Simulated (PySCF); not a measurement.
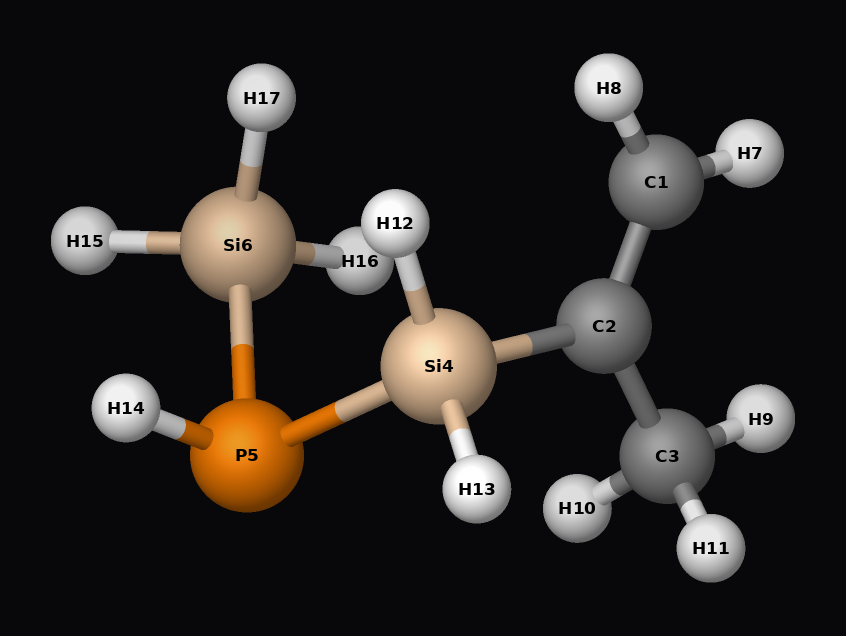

Computed geometry: PBE0-D3(BJ)/def2-SVP optimisation. No frequency run is at hand to confirm it as a minimum. Method: B3LYP/pcJ-1 indirect spin-spin coupling, non-relativistic, gas phase (PySCF 2.14.0). Isotopes: 13C, 1H, 31P, 29Si.

Give the spin–spin coupling constants of these pairs, with the number of bonds between them: P5/H14, Si6/H16, C1/Si4, C2/P5, C3/Si4, Si4/H14, P5/H17, P5/H15, C1/P5, Si4/H10, Si4/H11, Si4/H15, Si4/H9, Si6/H12.

```tsv
pair	bonds apart	J (Hz)
P5, H14	1	157.9
Si6, H16	1	−224.9
C1, Si4	2	−5.9
C2, P5	2	8.2
C3, Si4	2	−7.9
Si4, H14	2	4.2
P5, H17	2	−0.8
P5, H15	2	24.4
C1, P5	3	1.7
Si4, H10	3	−3.2
Si4, H11	3	−2.8
Si4, H15	3	−10.1
Si4, H9	3	−15.0
Si6, H12	3	−4.2
```

The B3LYP/pcJ-1 indirect spin-spin coupling run behind this (17 atoms in its input) took 1.9 min of wall time on one thread (processor not recorded).
